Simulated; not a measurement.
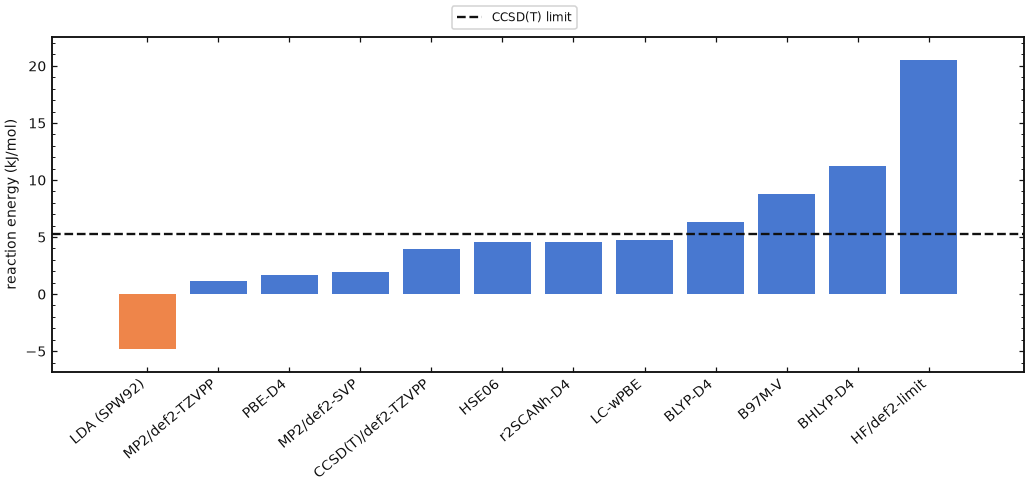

Electronic reaction energy of SbPH₄O (P[O][SbH2]) + C₂H₇N (CNC) → C₂H₈NP (CN(C)P) + SbH₃O ([OH][SbH2]) (SMILES in brackets) at several levels (functionals in def2-TZVPP unless a basis is named), isolated molecules at PBE0-D4 triple-zeta geometries, minima by their frequencies, no zero-point or thermal terms. The line is frozen-core CCSD(T) at the basis limit (MP2 extrapolated from triple and quadruple zeta, plus CCSD(T) less MP2 in a smaller set). No dispersion term is added to HSE06 and LC-wPBE. The distance of MP2/def2-TZVPP, MP2/def2-SVP and CCSD(T)/def2-TZVPP to the limit includes basis error. Core potentials past Kr.

Question: What do zero-point energy and temperature add?

Answer: Zero-point change −1.9 kJ/mol; at 298.15 K and 1 bar the CCSD(T) limit plus thermal terms gives an enthalpy of reaction of 2.8 and a free energy of 7.7 kJ/mol (harmonic PBE0-D4 modes, ideal gas).

Question: Which level comes closest to the line (CCSD(T) limit), and which misses most?

Answer: Closest LC-wPBE (4.8 kJ/mol), against 5.2 kJ/mol; farthest HF/def2-limit (20.5 kJ/mol).

Known limits of this run: outer-core shells are correlated without core-valence functions, which makes the correlated values less sure; spin-orbit coupling is left out, and with Sb it can shift these values.
